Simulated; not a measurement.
Si2H3F3: molecular dynamics (part 1 of 2)

System: Si2H3F3.
Method: RKS B3LYP/6-31G*.

One setting was made poor on purpose. It belongs to a series of runs on one base structure; here: dynamics from the last frame of an earlier run. Figures and captions count atoms from 1; the log counts them from 0 in places.

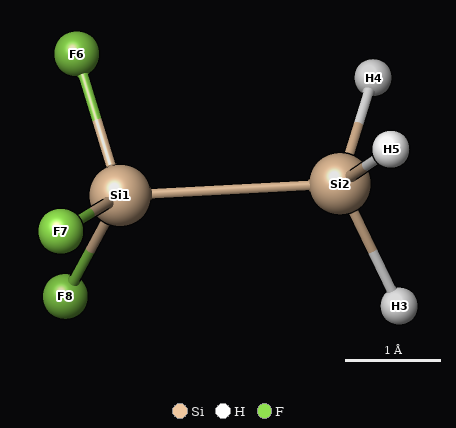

Fig. 1: The starting structure (ball-and-stick view, seen at a tilt; atoms are numbered from 1 in the order of the input).

Input file
```yaml
crystal:
  periodic: [false, false, false]
  atoms:
    - { symbol: Si, position_ang: [-0.062869, 0.057359, -0.055312] }
    - { symbol: Si, position_ang: [0.082951, -0.059939, 2.280422] }
    - { symbol: H, position_ang: [-0.959906, -0.951417, 2.921354] }
    - { symbol: H, position_ang: [1.457696, -0.525184, 2.712797] }
    - { symbol: H, position_ang: [-0.087431, 1.358995, 2.717239] }
    - { symbol: F, position_ang: [1.494074, 0.180328, -0.459681] }
    - { symbol: F, position_ang: [-0.906076, 1.205424, -0.788492] }
    - { symbol: F, position_ang: [-0.638088, -1.375706, -0.561622] }
basis:
  gaussian: { orbitals: "6-31G*" }
hamiltonian:
  xc: b3lyp
md:
  timestep: 2.0
  n_steps: 40
  ensemble: nvt_langevin
  temperature: 300.0
  initial_velocities: maxwell_boltzmann
  seed: 113565
  friction: 0.005
```

Hardware: 1 thread of AMD EPYC (Zen 3), 32 GiB of memory available, shared host.

Run as:
```bash
dft run input.yaml --threads 1 --pin off --max-ram 2048MiB --backend cpu --events-out ev --progress --plain --runs-dir out
```

Output
```
Engine: dft, x86_64-unknown-linux-gnu
Functional definition: B3LYP
  parameter a0 = 0.2
  parameter ax = 0.72
  parameter ac = 0.81
  exchange = (1 - a0 - ax)*slater_x + ax*b88_x + a0*exact_x
  correlation = (1 - ac)*vwn_rpa_c + ac*lyp_c
852 factors; integrals over basis functions are off by at most 7.2e-4 eV
mean field evaluation 1: about -23956.0656 eV, gradient 4.8e1 eV
mean field evaluation 2: about -23951.2183 eV, gradient 7.6e1 eV
mean field evaluation 4: about -23959.4662 eV, gradient 7.9e-1 eV
mean field evaluation 8: about -23959.4842 eV, gradient 1.2e-2 eV
mean field -23959.48423265 eV, -880.4948052281 hartree, gradient 4.1e-5 eV, S^2 0.000000; 0 other end points of the search recorded, 0 dependent functions left out
the calculation of the forces begins
reference -23959.48448340 eV, -880.4948144431 hartree; 29, 29 occupied and 60, 60 virtual orbitals, 852 factors
md step     0: t =     0.00 fs  T =   262.5 K  F+E_penalty+E_count = -23959.48423265 eV  E_kin = 0.271446 eV  (24 SCF iters)
these checks for a lower state are left out or cut short: starts, cluster_reference, orbital_swaps, neighbouring_geometries, increment
852 factors; integrals over basis functions are off by at most 6.8e-4 eV
mean field evaluation 16: about -23959.4274 eV, gradient 1.4e-2 eV
mean field -23959.44393166 eV, -880.4933241940 hartree, gradient 6.8e-5 eV, S^2 0.000000; 0 other end points of the search recorded, 0 dependent functions left out
[... from here on the field's lines of each further geometry are left out, up to the last ...]
md step     1: t =     2.00 fs  T =   243.1 K  F+E_penalty+E_count = -23959.44393166 eV  E_kin = 0.251365 eV  (24 SCF iters)
md step     2: t =     4.00 fs  T =   224.3 K  F+E_penalty+E_count = -23959.41799900 eV  E_kin = 0.231941 eV  (25 SCF iters)
md step     3: t =     6.00 fs  T =   300.2 K  F+E_penalty+E_count = -23959.47796842 eV  E_kin = 0.310440 eV  (24 SCF iters)
md step     4: t =     8.00 fs  T =   293.1 K  F+E_penalty+E_count = -23959.46266329 eV  E_kin = 0.303095 eV  (24 SCF iters)
md step     5: t =    10.00 fs  T =   258.6 K  F+E_penalty+E_count = -23959.40348329 eV  E_kin = 0.267430 eV  (25 SCF iters)
md step     6: t =    12.00 fs  T =   277.6 K  F+E_penalty+E_count = -23959.43184184 eV  E_kin = 0.287065 eV  (25 SCF iters)
md step     7: t =    14.00 fs  T =   292.3 K  F+E_penalty+E_count = -23959.47777874 eV  E_kin = 0.302312 eV  (24 SCF iters)
md step     8: t =    16.00 fs  T =   258.6 K  F+E_penalty+E_count = -23959.44099625 eV  E_kin = 0.267388 eV  (25 SCF iters)
md step     9: t =    18.00 fs  T =   235.6 K  F+E_penalty+E_count = -23959.40180577 eV  E_kin = 0.243639 eV  (25 SCF iters)
md step    10: t =    20.00 fs  T =   253.2 K  F+E_penalty+E_count = -23959.46047037 eV  E_kin = 0.261818 eV  (25 SCF iters)
md step    11: t =    22.00 fs  T =   269.8 K  F+E_penalty+E_count = -23959.47214471 eV  E_kin = 0.278945 eV  (24 SCF iters)
md step    12: t =    24.00 fs  T =   190.0 K  F+E_penalty+E_count = -23959.40049223 eV  E_kin = 0.196449 eV  (25 SCF iters)
md step    13: t =    26.00 fs  T =   200.9 K  F+E_penalty+E_count = -23959.41137728 eV  E_kin = 0.207752 eV  (25 SCF iters)
md step    14: t =    28.00 fs  T =   245.7 K  F+E_penalty+E_count = -23959.48835852 eV  E_kin = 0.254054 eV  (24 SCF iters)
md step    15: t =    30.00 fs  T =   249.4 K  F+E_penalty+E_count = -23959.47290832 eV  E_kin = 0.257903 eV  (24 SCF iters)
md step    16: t =    32.00 fs  T =   211.1 K  F+E_penalty+E_count = -23959.41327483 eV  E_kin = 0.218245 eV  (25 SCF iters)
md step    17: t =    34.00 fs  T =   267.0 K  F+E_penalty+E_count = -23959.48076228 eV  E_kin = 0.276128 eV  (25 SCF iters)
md step    18: t =    36.00 fs  T =   279.2 K  F+E_penalty+E_count = -23959.51896327 eV  E_kin = 0.288700 eV  (24 SCF iters)
md step    19: t =    38.00 fs  T =   206.9 K  F+E_penalty+E_count = -23959.45898308 eV  E_kin = 0.213984 eV  (25 SCF iters)
md step    20: t =    40.00 fs  T =   187.1 K  F+E_penalty+E_count = -23959.44338764 eV  E_kin = 0.193459 eV  (25 SCF iters)
md step    21: t =    42.00 fs  T =   254.4 K  F+E_penalty+E_count = -23959.50827168 eV  E_kin = 0.263067 eV  (25 SCF iters)
md step    22: t =    44.00 fs  T =   269.0 K  F+E_penalty+E_count = -23959.52364032 eV  E_kin = 0.278116 eV  (24 SCF iters)
md step    23: t =    46.00 fs  T =   251.7 K  F+E_penalty+E_count = -23959.46987816 eV  E_kin = 0.260284 eV  (24 SCF iters)
md step    24: t =    48.00 fs  T =   270.2 K  F+E_penalty+E_count = -23959.51879848 eV  E_kin = 0.279417 eV  (25 SCF iters)
md step    25: t =    50.00 fs  T =   352.9 K  F+E_penalty+E_count = -23959.58897415 eV  E_kin = 0.364881 eV  (24 SCF iters)
md step    26: t =    52.00 fs  T =   344.8 K  F+E_penalty+E_count = -23959.54391869 eV  E_kin = 0.356599 eV  (25 SCF iters)
md step    27: t =    54.00 fs  T =   331.2 K  F+E_penalty+E_count = -23959.52631926 eV  E_kin = 0.342459 eV  (25 SCF iters)
md step    28: t =    56.00 fs  T =   350.8 K  F+E_penalty+E_count = -23959.59131394 eV  E_kin = 0.362738 eV  (25 SCF iters)
md step    29: t =    58.00 fs  T =   339.1 K  F+E_penalty+E_count = -23959.60263448 eV  E_kin = 0.350682 eV  (25 SCF iters)
md step    30: t =    60.00 fs  T =   318.7 K  F+E_penalty+E_count = -23959.54467029 eV  E_kin = 0.329517 eV  (25 SCF iters)
md step    31: t =    62.00 fs  T =   305.8 K  F+E_penalty+E_count = -23959.55835553 eV  E_kin = 0.316181 eV  (25 SCF iters)
md step    32: t =    64.00 fs  T =   307.4 K  F+E_penalty+E_count = -23959.58220652 eV  E_kin = 0.317869 eV  (24 SCF iters)
md step    33: t =    66.00 fs  T =   249.2 K  F+E_penalty+E_count = -23959.51494599 eV  E_kin = 0.257726 eV  (24 SCF iters)
md step    34: t =    68.00 fs  T =   239.0 K  F+E_penalty+E_count = -23959.47154318 eV  E_kin = 0.247132 eV  (25 SCF iters)
md step    35: t =    70.00 fs  T =   268.0 K  F+E_penalty+E_count = -23959.51395421 eV  E_kin = 0.277177 eV  (24 SCF iters)
md step    36: t =    72.00 fs  T =   290.9 K  F+E_penalty+E_count = -23959.52383433 eV  E_kin = 0.300771 eV  (25 SCF iters)
md step    37: t =    74.00 fs  T =   226.1 K  F+E_penalty+E_count = -23959.43631659 eV  E_kin = 0.233847 eV  (25 SCF iters)
md step    38: t =    76.00 fs  T =   217.1 K  F+E_penalty+E_count = -23959.42057916 eV  E_kin = 0.224494 eV  (25 SCF iters)
md step    39: t =    78.00 fs  T =   265.7 K  F+E_penalty+E_count = -23959.46645460 eV  E_kin = 0.274786 eV  (25 SCF iters)
the calculation of the forces begins
reference -23959.41473164 eV, -880.4922511130 hartree; 29, 29 occupied and 60, 60 virtual orbitals, 852 factors
852 factors; integrals over basis functions are off by at most 6.2e-4 eV
mean field -23959.41448245 eV, -880.4922419558 hartree, gradient 5.9e-5 eV, S^2 0.000000; 1 other end points of the search recorded, 0 dependent functions left out
the calculation of the forces begins
reference -23959.41473164 eV, -880.4922511130 hartree; 29, 29 occupied and 60, 60 virtual orbitals, 852 factors
md step    40: t =    80.00 fs  T =   217.2 K  F+E_penalty+E_count = -23959.41448245 eV  E_kin = 0.224641 eV  (25 SCF iters)
```

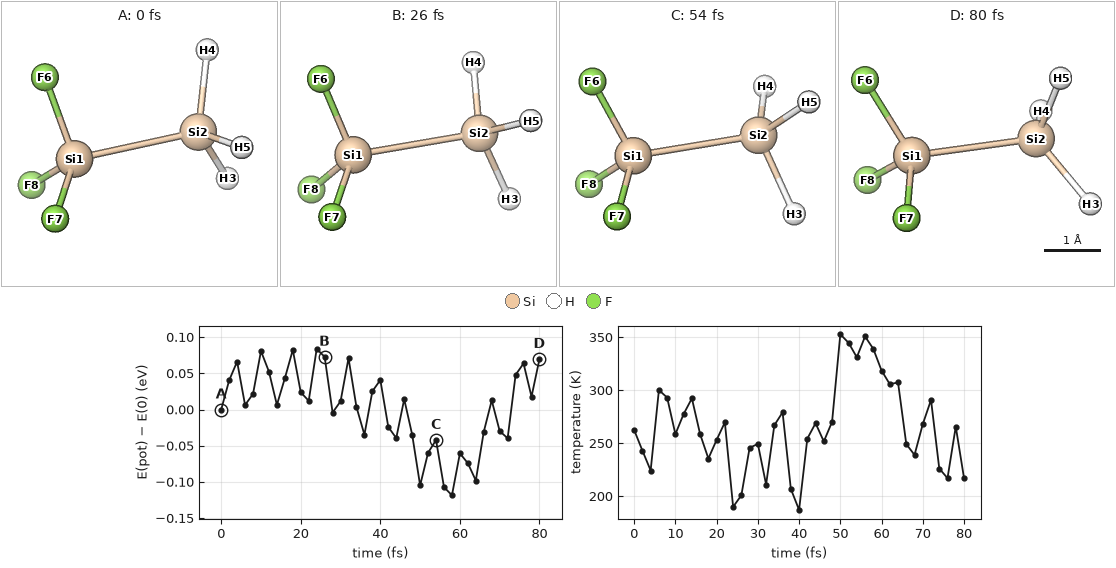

Fig. 2: Frames of the molecular dynamics (ball-and-stick, seen at a tilt) above the curves, on which the letters mark them. The trajectory kept here has 41 frames over 80 fs. The temperature starts at 262 K, ranges from 187 to 353 K and averages 279 K over the second half. The potential energy ends 0.070 eV above its first value. After an unweighted best fit of the last frame on the first, the root-mean-square displacement is 0.68 Å.

```
Total energy: -23959.41473164 eV, -880.4922511130 hartree
Atom 0 at     0.053507    -0.019253     0.008113 Å, force     0.787379     0.993462    -1.009905 eV/Å
Atom 1 at    -0.032983    -0.212174     2.302050 Å, force     0.361385     1.420543     0.843743 eV/Å
Atom 2 at    -1.267035     0.301080     3.041227 Å, force     0.446190    -0.225243    -0.648079 eV/Å
Atom 3 at     0.192217    -1.595990     2.659406 Å, force     0.163120    -0.713963     0.204239 eV/Å
Atom 4 at     1.140847     0.657379     2.752705 Å, force    -0.498218    -0.451475    -0.026491 eV/Å
Atom 5 at     1.560170     0.076150    -0.666342 Å, force    -1.524043     0.232177     0.896925 eV/Å
Atom 6 at    -0.807145     1.303320    -0.431598 Å, force     0.753447    -1.155182     0.051337 eV/Å
Atom 7 at    -0.504508    -1.357250    -0.644923 Å, force    -0.489261    -0.100320    -0.311767 eV/Å
Dipole moment:    -0.081572    -0.053464     0.413698 e Å
```

Trajectory as extended XYZ (Å, eV, eV/Å), 41 frames, from step=0 to step=40
```
8
Properties=species:S:1:pos:R:3:forces:R:3 step=0 time_fs=0.0 energy=-23959.48423 temperature=262.5
Si   -0.0629    0.0574   -0.0553    0.3516  -1.2674   0.3283
Si    0.0830   -0.0599    2.2804   -0.1712   0.1909   0.3684
H    -0.9599   -0.9514    2.9214    0.2955   0.3482  -0.2813
H     1.4577   -0.5252    2.7128   -0.4608   0.1089  -0.3028
H    -0.0874    1.3590    2.7172    0.0029  -0.1571   0.2096
F     1.4941    0.1803   -0.4597   -0.5423   0.1166  -0.4027
F    -0.9061    1.2054   -0.7885    0.2172  -0.1867   0.1877
F    -0.6381   -1.3757   -0.5616    0.3071   0.8467  -0.1072
8
Properties=species:S:1:pos:R:3:forces:R:3 step=1 time_fs=2.0 energy=-23959.44393 temperature=243.1
Si   -0.0575    0.0575   -0.0525    0.4217  -1.2103   0.2042
Si    0.0752   -0.0649    2.2824    0.9388  -0.5161   0.0224
H    -0.9229   -0.9273    2.9435   -0.2566  -0.0126  -0.0579
H     1.4668   -0.5801    2.7228   -0.8550   0.3197  -0.4785
H    -0.0411    1.3159    2.6947   -0.1004   0.7462   0.5151
F     1.5027    0.1853   -0.4643   -0.7376   0.0791  -0.3133
F    -0.9036    1.2002   -0.7921    0.2440  -0.1433   0.2256
F    -0.6495   -1.3650   -0.5619    0.3451   0.7372  -0.1176
8
Properties=species:S:1:pos:R:3:forces:R:3 step=2 time_fs=4.0 energy=-23959.41800 temperature=224.3
Si   -0.0514    0.0549   -0.0495    0.4489  -0.9836   0.0866
Si    0.0695   -0.0704    2.2851    1.3879  -0.5281  -0.2997
H    -0.8978   -0.9066    2.9624   -0.7237  -0.3172   0.1628
H     1.4456   -0.6226    2.7136   -0.7513   0.3409  -0.4747
H     0.0027    1.2994    2.6955   -0.1145   1.0502   0.6009
F     1.5113    0.1911   -0.4694   -0.9137   0.0239  -0.2223
F    -0.9008    1.1951   -0.7949    0.3009  -0.1486   0.2881
F    -0.6612   -1.3535   -0.5625    0.3655   0.5626  -0.1418
8
Properties=species:S:1:pos:R:3:forces:R:3 step=3 time_fs=6.0 energy=-23959.47797 temperature=300.2
Si   -0.0446    0.0500   -0.0464    0.4462  -0.5644  -0.0074
Si    0.0666   -0.0766    2.2879    0.7259   0.3123  -0.1130
H    -0.9045   -0.9039    2.9899   -0.6471  -0.1694   0.0427
H     1.3921   -0.6498    2.6901   -0.1082   0.1136  -0.2888
H     0.0442    1.3282    2.7225   -0.0937   0.2597   0.3219
F     1.5193    0.1979   -0.4745   -1.0516  -0.0476  -0.1340
F    -0.8975    1.1898   -0.7970    0.3802  -0.1911   0.3719
F    -0.6724   -1.3401   -0.5629    0.3484   0.2870  -0.1934
8
Properties=species:S:1:pos:R:3:forces:R:3 step=4 time_fs=8.0 energy=-23959.46266 temperature=293.1
Si   -0.0365    0.0435   -0.0443    0.4100  -0.0223  -0.0401
Si    0.0646   -0.0833    2.2906   -0.4734   1.1829   0.2897
H    -0.9388   -0.9093    3.0239   -0.1963   0.2293  -0.3110
H     1.3365   -0.6711    2.6599    0.7378  -0.2653  -0.0169
H     0.0828    1.3707    2.7612   -0.1074  -0.6800  -0.0340
F     1.5259    0.2057   -0.4805   -1.1235  -0.1256  -0.0620
F    -0.8938    1.1848   -0.7973    0.4635  -0.2410   0.4539
F    -0.6821   -1.3251   -0.5635    0.2893  -0.0780  -0.2797
8
Properties=species:S:1:pos:R:3:forces:R:3 step=5 time_fs=10.0 energy=-23959.40348 temperature=258.6
Si   -0.0276    0.0368   -0.0430    0.3397   0.4731  -0.0142
Si    0.0618   -0.0891    2.2932   -1.0982   1.4282   0.6497
H    -0.9821   -0.9042    3.0558    0.2354   0.5157  -0.6233
H     1.3112   -0.7029    2.6320    1.0267  -0.4426   0.1125
H     0.1153    1.3859    2.7982   -0.1222  -1.0884  -0.2418
F     1.5310    0.2133   -0.4864   -1.1231  -0.1983  -0.0169
F    -0.8891    1.1792   -0.7958    0.5176  -0.2469   0.5022
F    -0.6917   -1.3103   -0.5649    0.2240  -0.4407  -0.3683
8
Properties=species:S:1:pos:R:3:forces:R:3 step=6 time_fs=12.0 energy=-23959.43184 temperature=277.6
Si   -0.0186    0.0307   -0.0421    0.2419   0.8114   0.0513
Si    0.0571   -0.0930    2.2957   -0.5619   0.9263   0.8358
H    -1.0152   -0.8767    3.0714    0.3929   0.5224  -0.7190
H     1.3271   -0.7521    2.6105    0.3893  -0.1799   0.0103
H     0.1450    1.3580    2.8240   -0.1112  -0.9074  -0.2532
F     1.5341    0.2199   -0.4918   -1.0608  -0.2587  -0.0001
F    -0.8835    1.1723   -0.7929    0.5258  -0.1869   0.5050
F    -0.7021   -1.2972   -0.5673    0.1840  -0.7272  -0.4302
8
Properties=species:S:1:pos:R:3:forces:R:3 step=7 time_fs=14.0 energy=-23959.47778 temperature=292.3
Si   -0.0105    0.0259   -0.0423    0.1196   0.9375   0.1967
Si    0.0512   -0.0963    2.2990    0.4770   0.0699   0.4933
H    -1.0294   -0.8260    3.0585    0.1378   0.2172  -0.5067
H     1.3566   -0.8072    2.5924   -0.4140   0.1885  -0.1096
H     0.1749    1.2948    2.8376   -0.0468  -0.1631  -0.0425
F     1.5345    0.2253   -0.4964   -0.9182  -0.2997  -0.0199
F    -0.8769    1.1642   -0.7894    0.4652  -0.0395   0.4452
F    -0.7123   -1.2868   -0.5712    0.1794  -0.9107  -0.4567
8
Properties=species:S:1:pos:R:3:forces:R:3 step=8 time_fs=16.0 energy=-23959.44100 temperature=258.6
Si   -0.0025    0.0224   -0.0437   -0.0636   0.8986   0.3988
Si    0.0465   -0.1006    2.3033    1.3482  -0.6570  -0.3130
H    -1.0352   -0.7661    3.0273   -0.4444  -0.2643  -0.0818
H     1.3667   -0.8538    2.5745   -0.8068   0.3529  -0.1259
H     0.2070    1.2253    2.8515    0.0838   0.8265   0.2915
F     1.5334    0.2290   -0.5004   -0.6987  -0.3214  -0.0733
F    -0.8694    1.1560   -0.7859    0.3655   0.1534   0.3487
F    -0.7215   -1.2789   -0.5766    0.2159  -0.9887  -0.4449
8
Properties=species:S:1:pos:R:3:forces:R:3 step=9 time_fs=18.0 energy=-23959.40181 temperature=235.6
Si    0.0051    0.0204   -0.0446   -0.3031   0.7385   0.5810
Si    0.0437   -0.1064    2.3075    1.6868  -0.7639  -0.8816
H    -1.0602   -0.7143    2.9920   -0.8638  -0.5697   0.2204
H     1.3481   -0.8889    2.5548   -0.8031   0.2898  -0.0533
H     0.2465    1.1837    2.8774    0.1740   1.2357   0.4286
F     1.5312    0.2309   -0.5037   -0.4286  -0.3293  -0.1433
F    -0.8611    1.1490   -0.7816    0.2434   0.3599   0.2381
F    -0.7298   -1.2735   -0.5820    0.2944  -0.9611  -0.3899
8
Properties=species:S:1:pos:R:3:forces:R:3 step=10 time_fs=20.0 energy=-23959.46047 temperature=253.2
Si    0.0112    0.0196   -0.0443   -0.5142   0.5043   0.7325
Si    0.0434   -0.1127    2.3113    1.1066  -0.0813  -0.6601
H    -1.1205   -0.6798    2.9628   -0.5614  -0.4341   0.1016
H     1.3032   -0.9118    2.5374   -0.4348  -0.0025   0.0871
H     0.2921    1.1854    2.9188    0.0801   0.6385   0.1452
F     1.5281    0.2321   -0.5067   -0.1571  -0.3334  -0.2116
F    -0.8516    1.1437   -0.7767    0.0908   0.5794   0.1159
F    -0.7365   -1.2704   -0.5864    0.3899  -0.8709  -0.3106
8
Properties=species:S:1:pos:R:3:forces:R:3 step=11 time_fs=22.0 energy=-23959.47214 temperature=269.8
Si    0.0158    0.0207   -0.0432   -0.6667   0.1747   0.8381
Si    0.0448   -0.1190    2.3150   -0.1148   0.9191  -0.1068
H    -1.2017   -0.6640    2.9358    0.2190  -0.0787  -0.2111
H     1.2436   -0.9324    2.5257    0.1973  -0.4643   0.2640
H     0.3370    1.2146    2.9650   -0.1307  -0.3168  -0.3007
F     1.5247    0.2340   -0.5102    0.0811  -0.3376  -0.2656
F    -0.8410    1.1400   -0.7723   -0.0922   0.8125  -0.0137
F    -0.7417   -1.2694   -0.5902    0.5071  -0.7088  -0.2042
8
Properties=species:S:1:pos:R:3:forces:R:3 step=12 time_fs=24.0 energy=-23959.40049 temperature=190.0
Si    0.0187    0.0226   -0.0412   -0.7812  -0.1992   0.9221
Si    0.0463   -0.1236    2.3191   -1.0301   1.4957   0.1509
H    -1.2744   -0.6553    2.8970    0.8222   0.1793  -0.3609
H     1.1913   -0.9683    2.5230    0.6165  -0.7841   0.3822
H     0.3753    1.2348    2.9968   -0.2805  -0.8768  -0.5469
F     1.5203    0.2354   -0.5134    0.3112  -0.3326  -0.3217
F    -0.8312    1.1381   -0.7675   -0.2796   1.0348  -0.1368
F    -0.7451   -1.2698   -0.5949    0.6216  -0.5172  -0.0889
8
Properties=species:S:1:pos:R:3:forces:R:3 step=13 time_fs=26.0 energy=-23959.41138 temperature=200.9
Si    0.0208    0.0241   -0.0381   -0.8716  -0.4986   0.9452
Si    0.0469   -0.1255    2.3235   -0.9453   1.2408   0.0441
H    -1.3125   -0.6382    2.8401    0.9232   0.2311  -0.2605
H     1.1614   -1.0290    2.5319    0.3869  -0.6027   0.3484
H     0.4049    1.2212    3.0061   -0.3049  -0.8851  -0.5166
F     1.5162    0.2355   -0.5156    0.5030  -0.3215  -0.3758
F    -0.8232    1.1390   -0.7625   -0.4063   1.1670  -0.2052
F    -0.7466   -1.2709   -0.6001    0.7150  -0.3310   0.0203
```

Time and hardware: the B3LYP/6-31G* dynamics run behind this (8 atoms in its input) took 2.3 min of wall time on one thread of AMD EPYC 7R43 (Zen 3). The machine was shared, and the program was a development build.
